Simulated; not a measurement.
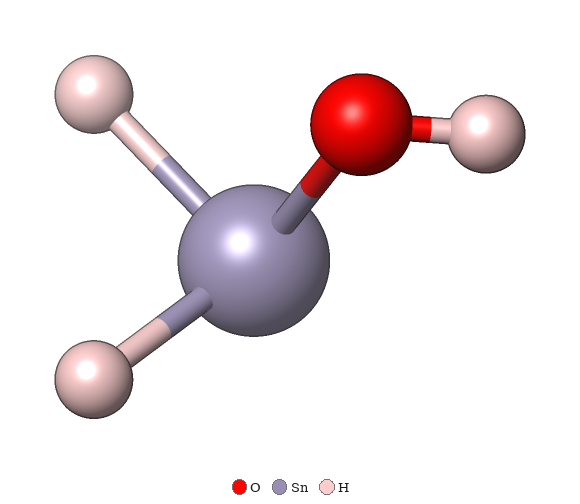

Charge −1, singlet. The computed structure is the end point of a PBE0-D4/def2-TZVPD optimisation. No frequency run is at hand to confirm it as a minimum. Method: RKS PBE0-D4/def2-TZVPPD, core potentials on Sn.

Predict the main results.

The species is H3OSn(-).
- HOMO energy (Kohn–Sham orbital): −0.52 eV

Time and hardware: the PBE0-D4/def2-TZVPPD run behind this (5 atoms in its input) took 1.9 s on 2 threads of Arm Neoverse V1. The host was shared with other jobs. The program was a development build.
